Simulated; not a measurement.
## I(V) of Hf(0001) / 6.0 Å vacuum / Sc(0001)

How does Hf(0001) / 6.0 Å vacuum / Sc(0001) conduct as the bias rises, and where does the voltage fall?

Main program and level: unnamed code; plane-wave DFT, PBEsol, PAW files; density and current solved under bias between two reservoirs (Landauer), atoms on ideal sites; PAW set soft_1.

**1. The starting structure**

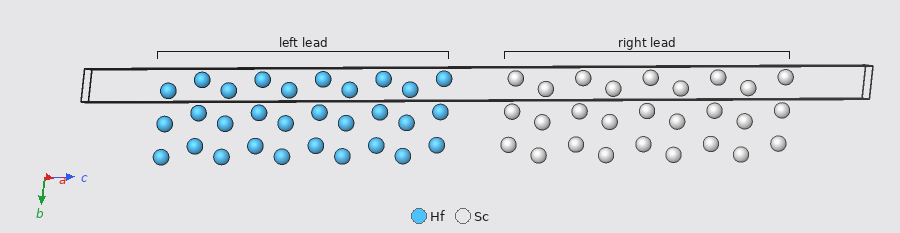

The starting structure, seen from the side, with the c axis across the page (hafnium blue, scandium white). 1×3×1 cells are drawn.

The cell holds 19 atoms: 10 Hf and 9 Sc. Its edges and angles: a = 3.197 Å, b = 3.197 Å, c = 65.336 Å, α = 90.0°, β = 90.0°, γ = 120.0°. It derives from Hf and Sc. Regions: left lead, 10 atoms (10 Hf); right lead, 9 atoms (9 Sc). Vacuum lies along c.

**2. The bias sweep**

The density is solved on a 7×7 mesh with one point along the slab's normal, since vacuum closes the cell; the transmission takes a finer 16×16 mesh, because tunnelling weighs small parts of the zone. The current is taken at 300 K, and the energy step of 0.036 eV resolves that Fermi function; the density is filled with the wider smearing of 0.1 eV, which the coarser mesh needs. The outer part of each lead acts as a reservoir. Both signs of the bias are run because the two electrodes differ.

The input, input.yaml:

```yaml
crystal:
  lattice:
    - [3.1967, 0.0, 0.0]
    - [-1.59835, 2.7684234083, 0.0]
    - [0.0, 0.0, 65.3358937979]
  atoms:
    - { symbol: Hf, position: [0.3333333333, 0.6666666667, 0.1071386583] }
    - { symbol: Hf, position: [0.6666666667, 0.3333333333, 0.1458447944] }
    - { symbol: Hf, position: [0.3333333333, 0.6666666667, 0.1845509306] }
    - { symbol: Hf, position: [0.6666666667, 0.3333333333, 0.2232570667] }
    - { symbol: Hf, position: [0.3333333333, 0.6666666667, 0.2619632028] }
    - { symbol: Hf, position: [0.6666666667, 0.3333333333, 0.300669339] }
    - { symbol: Hf, position: [0.3333333333, 0.6666666667, 0.3393754751] }
    - { symbol: Hf, position: [0.6666666667, 0.3333333333, 0.3780816113] }
    - { symbol: Hf, position: [0.3333333333, 0.6666666667, 0.4167877474] }
    - { symbol: Hf, position: [0.6666666667, 0.3333333333, 0.4554938835] }
    - { symbol: Sc, position: [0.6666666667, 0.3333333333, 0.5473270192] }
    - { symbol: Sc, position: [0.3333333333, 0.6666666667, 0.5905188095] }
    - { symbol: Sc, position: [0.6666666667, 0.3333333333, 0.6337105998] }
    - { symbol: Sc, position: [0.3333333333, 0.6666666667, 0.6769023901] }
    - { symbol: Sc, position: [0.6666666667, 0.3333333333, 0.7200941805] }
    - { symbol: Sc, position: [0.3333333333, 0.6666666667, 0.7632859708] }
    - { symbol: Sc, position: [0.6666666667, 0.3333333333, 0.8064777611] }
    - { symbol: Sc, position: [0.3333333333, 0.6666666667, 0.8496695514] }
    - { symbol: Sc, position: [0.6666666667, 0.3333333333, 0.8928613417] }
kpoints:
  mp_grid: { grid: [7, 7, 1] }
hamiltonian:
  xc: pbesol
  pseudopotentials: { kind: paw, paw: { folder: soft_1 }, xc_functional: pbe }
scf:
  occupations: { method: fermi_dirac, width: 0.1 }
  max_iter: 80
output:
  current_voltage:
    leads: [[4, 6], [13, 15]]
    bias: [0.3, -0.3, 0.6, -0.6]
    kmesh: [16, 16]
    de: 0.036
    electrode_ends: [9, 10]
  write_potential: true
  write_density: true
  volumetric_format: npy
  elf: true
```

Run with:

```console
$ dft run input.yaml --threads 4 --pin off --max-ram 15360MiB --backend cpu --events-out ev --progress --plain --runs-dir out
```

Numbers of over 12 decimals in the logs are rounded to 6 here.

Output:

```text
Engine: dft, aarch64-unknown-linux-gnu
Pseudopotentials: kind: paw
Pseudopotential: Hf, paw, valence charge 26, recommended cutoff 420 eV (normal), soft_1/Hf.paw
Pseudopotential: Sc, paw, valence charge 11, recommended cutoff 420 eV (normal), soft_1/Sc.paw
Functional definition: PBEsol
  exchange = pbesol_x
  correlation = pbesol_c
Crystal: 19 atoms, lattice volume = 578.211 Å³
Basis set: ecut = 420 eV, 11439 PW (Γ)
Bands: 216, of which v1, the nominal top of the filled ones, is band 180 counted from 1 (179 counted from 0)
Symmetry: 6 space group operations
Space group: P3m1 (ITA 156), of the structure as read, at distance tolerance 8.3e-5 Å
k-points: 8 of 49 (time reversal used)
Non-local potential: Hf, projectors of the file, l = 0: 3, l = 1: 2, l = 2: 2, l = 3: 3
Non-local potential: Sc, projectors of the file, l = 0: 3, l = 1: 2, l = 2: 3, l = 3: 1
PAW form: soft (Blöchl's): semilocal exchange-correlation on the pseudo side does not see the compensation charge
PAW frozen core: Hf, regenerated for the run's functional, and the local potential with it (the file was generated under x = pbe(κ = 0.804, μ = 0.219515), c = pbe(β = 0.066725))
PAW frozen core: Sc, regenerated for the run's functional, and the local potential with it (the file was generated under x = pbe(κ = 0.804, μ = 0.219515), c = pbe(β = 0.066725))
PAW one-centre angular grid: Hf, 590 points (default); XC on 64 Gauss nodes
PAW one-centre angular grid: Sc, 590 points (default); XC on 64 Gauss nodes
Initial wavefunctions: pseudopotential atomic-orbital guess
Functional: x = pbesol(κ = 0.804, μ = 0.123457), c = pbesol(β = 0.046)
SCF iter   1: F=—  HF=-174992.524006 eV  |F-HF|=—  |Δ(HF+E_count)|=         —  Δρ=3.46e-2  dr2=2.72e2  ethr=3.10e-3  ⟨swp⟩=5.8  Hψ=5523  notcnv=0
preconditioner: auto → LDOS  [metal: Δε(μ)=0.011 eV  Ē_g=16.666 eV  σ=0.100 eV  W_gap=0.03  n_scr=190 (ndim 8)  ℏωp=27.7 eV  f_vac=0.198  D(μ)=26.59/eV (n_scr^D=280)  β→1.0]
SCF iter   2: F=—  HF=-174991.316225 eV  |F-HF|=—  |Δ(HF+E_count)|=    1.21e0  Δρ=3.42e-2  dr2=5.82e2  ethr=3.10e-3  ⟨swp⟩=6.0  Hψ=4373  notcnv=0
SCF iter   3: F=—  HF=-174986.725138 eV  |F-HF|=—  |Δ(HF+E_count)|=    4.59e0  Δρ=9.52e-3  dr2=1.41e1  ethr=3.10e-3  ⟨swp⟩=5.9  Hψ=4597  notcnv=0
SCF iter   4: F=—  HF=-174986.478433 eV  |F-HF|=—  |Δ(HF+E_count)|=   2.47e-1  Δρ=3.73e-3  dr2=5.20e0  ethr=3.10e-3  ⟨swp⟩=2.8  Hψ=2135  notcnv=0
SCF iter   5: F=—  HF=-174986.473233 eV  |F-HF|=—  |Δ(HF+E_count)|=   5.20e-3  Δρ=2.07e-3  dr2=7.67e-1  ethr=1.45e-3  ⟨swp⟩=2.9  Hψ=2210  notcnv=0
SCF iter   6: F=—  HF=-174986.454249 eV  |F-HF|=—  |Δ(HF+E_count)|=   1.90e-2  Δρ=7.39e-4  dr2=1.55e-1  ethr=2.14e-4  ⟨swp⟩=1.8  Hψ=1736  notcnv=0
SCF iter   7: F=—  HF=-174986.451919 eV  |F-HF|=—  |Δ(HF+E_count)|=   2.33e-3  Δρ=3.10e-4  dr2=1.34e-2  ethr=4.33e-5  ⟨swp⟩=2.0  Hψ=2118  notcnv=0
SCF iter   8: F=—  HF=-174986.451692 eV  |F-HF|=—  |Δ(HF+E_count)|=   2.27e-4  Δρ=1.25e-4  dr2=1.03e-3  ethr=3.73e-6  ⟨swp⟩=1.8  Hψ=2156  notcnv=0
SCF iter   9: F=—  HF=-174986.451648 eV  |F-HF|=—  |Δ(HF+E_count)|=   4.40e-5  Δρ=5.21e-5  dr2=7.44e-4  ethr=2.87e-7  ⟨swp⟩=2.1  Hψ=2465  notcnv=0
SCF iter  10: F=—  HF=-174986.451612 eV  |F-HF|=—  |Δ(HF+E_count)|=   3.58e-5  Δρ=2.43e-5  dr2=1.60e-4  ethr=2.07e-7  ⟨swp⟩=1.1  Hψ=1729  notcnv=0
SCF iter  11: F=—  HF=-174986.451617 eV  |F-HF|=—  |Δ(HF+E_count)|=   4.88e-6  Δρ=9.99e-6  dr2=8.68e-6  ethr=4.46e-8  ⟨swp⟩=1.8  Hψ=2013  notcnv=0
SCF iter  12: F=—  HF=-174986.451303 eV  |F-HF|=—  |Δ(HF+E_count)|=   3.14e-4  Δρ=3.71e-6  dr2=1.01e-6  ethr=2.42e-9  ⟨swp⟩=4.6  Hψ=3482  notcnv=0
SCF iter  13: F=—  HF=-174986.451303 eV  |F-HF|=—  |Δ(HF+E_count)|=   1.11e-7  Δρ=1.57e-6  dr2=1.31e-7  ethr=2.80e-10  ⟨swp⟩=4.6  Hψ=3603  notcnv=0
SCF iter  14: F=-174986.451303 eV  HF=-174986.451303 eV  |F-HF|=3.68e-8  |Δ(HF+E_count)|=   1.60e-8  Δρ=7.78e-7  dr2=4.22e-8  ethr=1.00e-12  ⟨swp⟩=24.1  Hψ=28940  notcnv=9
SCF 1 converged in 14 iterations: F = -174986.451303 eV  dr2 = 4.22e-8
  greatest PAW one-centre occupation: 0.998 electrons in one spin orbital (limit 2), on the Hf atom at site 0 (counted from 0), in its partial waves of l = 0
bias +0 V, iteration  1: dr2 3.39e-1 eV, mean Fermi level 9.5789 eV
bias +0 V, iteration  2: dr2 4.83e-3 eV, mean Fermi level 9.5804 eV
bias +0 V, iteration  3: dr2 1.34e-3 eV, mean Fermi level 9.5804 eV
bias +0 V, iteration  4: dr2 3.27e-4 eV, mean Fermi level 9.5809 eV
bias +0 V, iteration  5: dr2 1.04e-5 eV, mean Fermi level 9.5809 eV
bias +0 V, iteration  6: dr2 2.99e-6 eV, mean Fermi level 9.5811 eV
bias +0 V, iteration  7: dr2 1.35e-7 eV, mean Fermi level 9.5811 eV
bias +0 V, iteration  8: dr2 1.81e-8 eV, mean Fermi level 9.5812 eV
bias +0.3 V, iteration  1: dr2 3.26e2 eV, mean Fermi level 9.6168 eV
bias +0.3 V, iteration  2: dr2 1.28e1 eV, mean Fermi level 9.5980 eV
bias +0.3 V, iteration  3: dr2 1.00e0 eV, mean Fermi level 9.5903 eV
bias +0.3 V, iteration  4: dr2 1.01e-2 eV, mean Fermi level 9.5879 eV
bias +0.3 V, iteration  5: dr2 1.23e-4 eV, mean Fermi level 9.5876 eV
bias +0.3 V, iteration  6: dr2 3.87e-5 eV, mean Fermi level 9.5875 eV
bias +0.3 V, iteration  7: dr2 5.64e-6 eV, mean Fermi level 9.5875 eV
bias +0.3 V, iteration  8: dr2 2.03e-6 eV, mean Fermi level 9.5875 eV
bias +0.3 V, iteration  9: dr2 7.35e-8 eV, mean Fermi level 9.5875 eV
bias -0.3 V, iteration  1: dr2 9.54e-1 eV, mean Fermi level 9.5766 eV
bias -0.3 V, iteration  2: dr2 9.62e-2 eV, mean Fermi level 9.5786 eV
bias -0.3 V, iteration  3: dr2 1.08e-2 eV, mean Fermi level 9.5802 eV
bias -0.3 V, iteration  4: dr2 5.73e-4 eV, mean Fermi level 9.5806 eV
bias -0.3 V, iteration  5: dr2 2.59e-5 eV, mean Fermi level 9.5807 eV
bias -0.3 V, iteration  6: dr2 8.84e-6 eV, mean Fermi level 9.5807 eV
bias -0.3 V, iteration  7: dr2 7.41e-7 eV, mean Fermi level 9.5807 eV
[...]
bias -0.6 V, iteration  3: dr2 3.95e-2 eV, mean Fermi level 9.5827 eV
bias -0.6 V, iteration  4: dr2 3.00e-3 eV, mean Fermi level 9.5833 eV
bias -0.6 V, iteration  5: dr2 3.97e-4 eV, mean Fermi level 9.5833 eV
bias -0.6 V, iteration  6: dr2 1.54e-4 eV, mean Fermi level 9.5835 eV
bias -0.6 V, iteration  7: dr2 3.46e-5 eV, mean Fermi level 9.5836 eV
bias -0.6 V, iteration  8: dr2 3.16e-6 eV, mean Fermi level 9.5836 eV
bias -0.6 V, iteration  9: dr2 3.10e-7 eV, mean Fermi level 9.5836 eV
bias -0.6 V, iteration 10: dr2 5.18e-8 eV, mean Fermi level 9.5836 eV
transmission: 102 of 1020 steps passed
transmission: 204 of 1020 steps passed
[...]
transmission: 1020 of 1020 steps passed
WARN: The input density's exchange-correlation potential varies sharply where the density is thin. Do not read a vacuum level from v_tot or v_xc, or from such a field of the output density. On a cell that repeats whose density bears no net charge and no dipole along the vacuum's axis use v_es (v_loc + v_h of the components); under efield.dipole_correction with no amplitude use v_es + v_field, which holds any external [...]
SCF converged after 14 iterations
Free energy (F): -174986.451303 eV
Harris-Foulkes:  -174986.451303 eV  (|F-HF|=3.68e-8)
Internal energy: -174985.464422 eV  (E = F + TS)
E sigma→0 (E₀):  -174985.957862 eV
Entropy (-TS):   -0.986881 eV (-51.941 meV/atom)
Fermi energy:    9.581985 eV
--- Per-component energies (eV) ---
  E_band       = -3805.195196
  E_kinetic    = 5935.549295
  E_local      = -1440950.223503  (includes V_loc(G=0)·N_el)
  E_nonlocal   = 1946.182129
  E_hartree    = 717447.009816
  E_xc         = -3396.243006
  E_vxc        = -3470.717198  (∫ρ·V_xc dr)
  E_paw        = -84456.765435  (= ΣΔE_a)
  E_vpaw       = -2159.853180  (= ΣTr[D̂ρ^β])
  E_aug_tail   = 0.001306  (compensation charges beyond the density's cutoff)
  E_ewald      = 628475.353187
  E_core_change = 13.671789  (= ΣΔE_core)
  E_smearing   = -0.986881  (= −TS)
  E_closure    = -0.000000  (closes the sum)
  Σ components = -174986.451303   (vs F -174986.451303, Δ=0.00e0)
--- Band table (eV; the first three rows and the last of 8) ---
  k-point 0: bands = [... 176 lower, 10.1578, 10.1916, 10.1990, 10.3706, 10.4582, 10.5262, 10.5437, 10.5437, ... 32 higher]
  k-point 1: bands = [... 176 lower, 9.7728, 9.8324, 9.9121, 9.9926, 10.0214, 10.1292, 10.1797, 10.2832, ... 32 higher]
  k-point 2: bands = [... 176 lower, 9.3931, 9.4682, 9.4852, 9.5919, 9.7549, 9.9157, 9.9517, 10.0078, ... 32 higher]
  k-point 7: bands = [... 176 lower, 9.3157, 9.3346, 9.3981, 9.4413, 9.4482, 9.5068, 9.5379, 9.5913, ... 32 higher]
--- Current–voltage curve ---
  leads      : [4, 6] from 7.00 to 29.76 and [13, 15] from 35.76 to 58.34 Å, reservoirs outside 21.48 and 43.97
  electrodes : end at 29.76 and 35.76 Å
  density    : 377 bands, filled at a thermal energy of 1.000e-1 eV; current at 300 K
  bias (V)   current (A)   every other point   every other energy   edges, levels   drop (V)   electrons moved   misfit (meV)   iterations
        +0      0.0000e0            0.0000e0             0.0000e0        0.0000e0     +0.000            0.00e0          127.1   8
      +0.3     1.6997e-6           1.7000e-6            1.6986e-6      7.6027e-10     +0.258           1.82e-4          101.8   9
      -0.3    -9.5509e-7          -8.3697e-7           -9.5626e-7       6.0854e-9     -0.275          -2.52e-3          138.4   9
      +0.6     4.6722e-6           4.2698e-6            4.6788e-6       9.3349e-9     +0.509           4.84e-5           58.2   10
      -0.6    -2.1927e-6          -2.3766e-6           -2.1931e-6       4.1910e-9     -0.552          -8.13e-3          140.7   10
  At 0 V the conductance is 5.0925e-6 S, 5.7544e13 S/m².
  At 0.3, 0.6 V, more electrons lie in bound states, which couple to no lead and are filled by their side, than have moved since 0 V: before a thin film that holds them the field can be low. See output.current_voltage.electrode_ends.
```

Elapsed: 22 min, on 4 threads of Arm Neoverse V1, shared host; peak memory 5.2 GiB; 82 min of CPU time.

This step gave:

```
free energy                               : -174986.4513 eV
energy at zero smearing                   : -174985.9579 eV
Fermi energy                              : 9.582 eV
conductance at 0 V                        : 5.75e13 S/m²
conductance at 0 V per cell               : 0.06573 G₀
current at 0.3 V                          : 1.70e-6 A
voltage drop at 0.3 V                     : 0.2585 V
current at -0.3 V                         : -9.55e-7 A
voltage drop at -0.3 V                    : -0.2751 V
current at 0.6 V                          : 4.67e-6 A
voltage drop at 0.6 V                     : 0.5091 V
current at -0.6 V                         : -2.19e-6 A
voltage drop at -0.6 V                    : -0.5519 V
cell area                                 : 8.850 Å²
I/V at the lowest positive bias, per cell : 0.07312 G₀
```

Cell area 8.850 Å². Table of current through one cell, I by bias:

```
bias (V)  current through one cell, I (μA)
  -0.600                             -2.19
  -0.300                            -0.955
   0.000                                 0
   0.300                              1.70
   0.600                              4.67
```

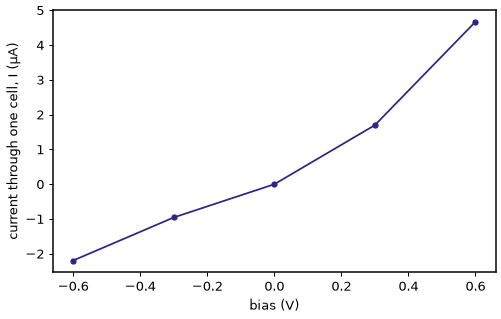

Current through one cell, I, plotted against bias.

Curves for up to five of the biases; the window between the two Fermi levels is ±V/2. Table of transmission per spin, zone mean by energy, zero at the mean Fermi level; read off at these points:

```
energy (eV)     0 V   0.3 V   -0.3 V   0.6 V   -0.6 V
     -0.576       -       -        -  0.0851   2.7e-4
     -0.468       -       -        -   0.165   3.3e-4
     -0.360       -   0.125  0.00828   0.165   7.1e-4
     -0.252   0.104   0.126   0.0224   0.133   3.9e-4
     -0.144  0.0633   0.109   0.0485   0.125  0.00822
     -0.036  0.0682  0.0641   0.0463   0.110  0.00940
      0.000  0.0680  0.0664   0.0391  0.0851   0.0182
      0.036  0.0618  0.0693   0.0359  0.0703   0.0331
      0.144  0.0450  0.0682   0.0391  0.0772    0.109
      0.252  0.0321  0.0556    0.117  0.0982    0.122
      0.360       -  0.0274    0.131  0.0765    0.148
      0.468       -       -        -  0.0457    0.162
      0.576       -       -        -  0.0864    0.172
```

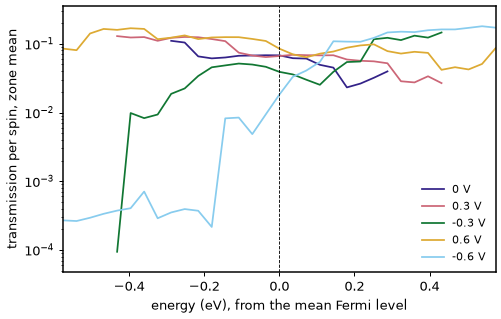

Transmission per spin, zone mean, plotted against energy.

Open channels of the leads at 0 V, zone mean against energy, zero at the Fermi level:

```
energy (eV)  channels left  channels right
     -0.288          0.539           0.926
     -0.252          0.539            1.04
     -0.216          0.586            1.05
     -0.180          0.492            1.09
     -0.144          0.562            1.19
     -0.108          0.656            1.23
     -0.072          0.656            1.33
     -0.036          0.656            1.33
      0.000          0.664            1.27
      0.036          0.688            1.20
      0.072          0.711            1.29
      0.108          0.734            1.08
      0.144          0.781            1.04
      0.180          0.707           0.730
      0.216          0.828           0.590
      0.252          0.992           0.637
      0.288           1.09           0.590
```

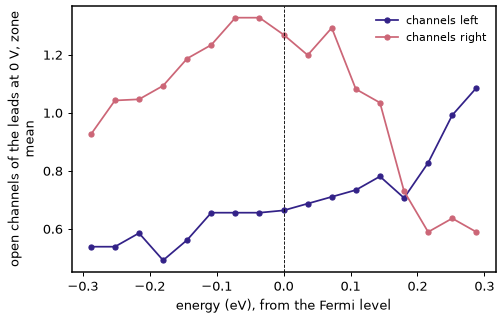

Open channels of the leads at 0 V, zone mean, plotted against energy.

Table of Hartree potential energy less that at 0 V, planar mean by z:

```
z (Å)  0.3 V (eV)  -0.3 V (eV)  0.6 V (eV)  -0.6 V (eV)
    0      0.0061     -0.00107      0.0152      0.00125
   10       0.156       -0.151       0.317       -0.298
   20       0.140       -0.136       0.277       -0.269
   30      0.0840       -0.120       0.169       -0.261
   40      -0.128        0.132      -0.256        0.270
   50      -0.142        0.148      -0.279        0.300
   60      -0.148        0.155      -0.292        0.312
```

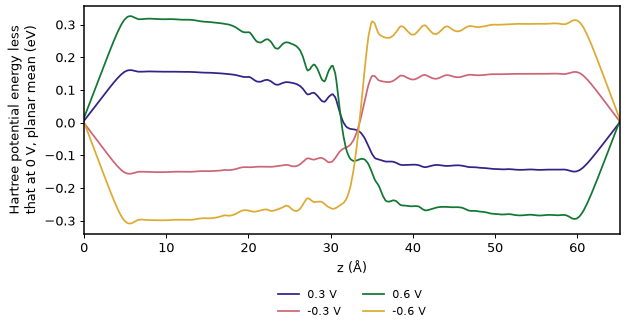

Hartree potential energy less that at 0 V, planar mean against z.

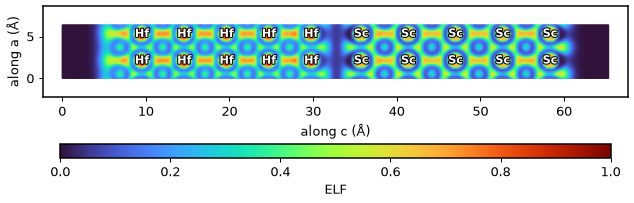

ELF in the ca plane at fractional y = 0.333, with atoms of Hf and Sc within 0.2 Å of it. It is the smooth field of the valence electrons, not physical close to the nuclei.

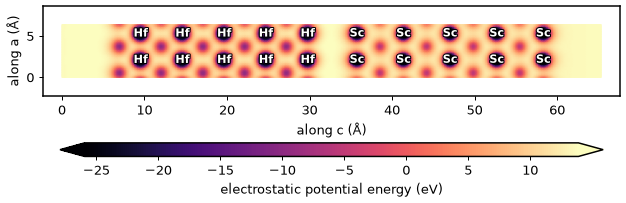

Electrostatic potential energy in the ca plane at fractional y = 0.333, with atoms of Hf and Sc within 0.2 Å of it. With pseudopotentials it is smooth inside the atoms' cores, unlike the true potential.

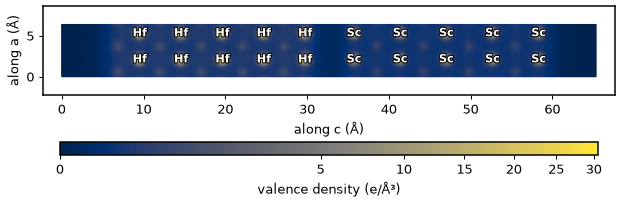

Valence density in the ca plane at fractional y = 0.333, with atoms of Hf and Sc within 0.2 Å of it. It is the smooth field of the valence electrons, not physical close to the nuclei. The colour scale is stretched toward low values.

The biased cycles converged, and the potential of a lead differs from one period to the next by at most 141 meV, more than the few hundredths of an eV wanted.

By hand: at 0.6 V the transmission averages 0.100 per spin between −V/2 and V/2, so I ≈ G0 T V = 7.748×10⁻⁵ S × 0.100 × 0.6 V = 4.7e-6 A, against 4.7e-6 A from the program's sum.

**3. Differences of the sweep**

This step: plane-wave DFT, PBEsol, PAW files; density and current solved under bias between two reservoirs (Landauer), differences of the sweep; PAW set soft_1.

The dI/dV by differences by bias:

```
bias (V)  dI/dV by differences (G0 a cell)
  -0.450                            0.0532
  -0.150                            0.0411
   0.150                            0.0731
   0.450                             0.128
```

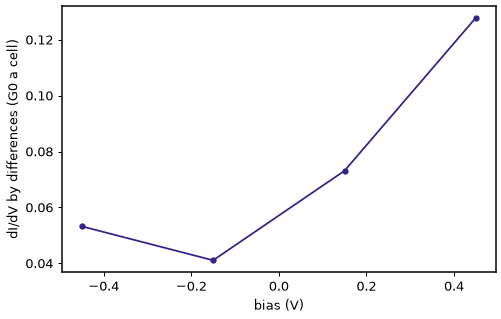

dI/dV by differences, plotted against bias.

Rectification, by row:

```
|V| (V)  I(+V) / |I(-V)|
    0.3             1.78
    0.6            2.131
```

**4. Outcome**

```yaml
conductance_at_0_v: 5.8e13 S/m²
current_density_at_minus_0p6_v: -2.48e13 A/m²
current_density_at_minus_0p3_v: -1.08e13 A/m²
current_density_at_0p3_v: 1.92e13 A/m²
current_density_at_0p6_v: 5.28e13 A/m²
voltage_drop_at_0p6_v: 0.509 V
```

What this shows: The junction passes 5.3e13 A/m² at 0.6 V and has a conductance of 5.8e13 S/m² at 0 V. With 0.066 G0 per surface cell the junction lies between tunnelling and contact. 84.9 % of the bias falls between the cuts in the two leads at 0.6 V, the rest at the reservoirs. From 0.3 to 0.6 V in size, I/V changes by a factor of 1.4 on the positive branch (superlinear) and 1.1 on the negative one (near linear). At ±0.6 V the current is 2.1 times larger when the lower lead has the higher Fermi level, and the half mesh gives the same sense (1.8). At 0.6 V over twice as many electrons sit in bound states, filled by the side they lie on, as have moved at the junction, so that rule weighs in the charge and the field there. The leads' potential fails to repeat by up to 141 meV, more than the few hundredths of an eV wanted. On every other k-point the current differs by up to 12 % (at -0.3 V), so the mesh isn't converged. Spin-orbit coupling is left out, which matters for Hf. Sc(0001) is compressed by 3.4 % in plane to fit Hf(0001), at its own atomic volume.

[Logs are printed without paths, hosts, clocks, repeated set-up lines and the standing remarks that a program may print on its own settings, such as how far it seeks lower states.]

[Hosts, paths, dates, database ids (printed as entryN), source tags and the programs' standing remarks are cut or masked in the printed files.]
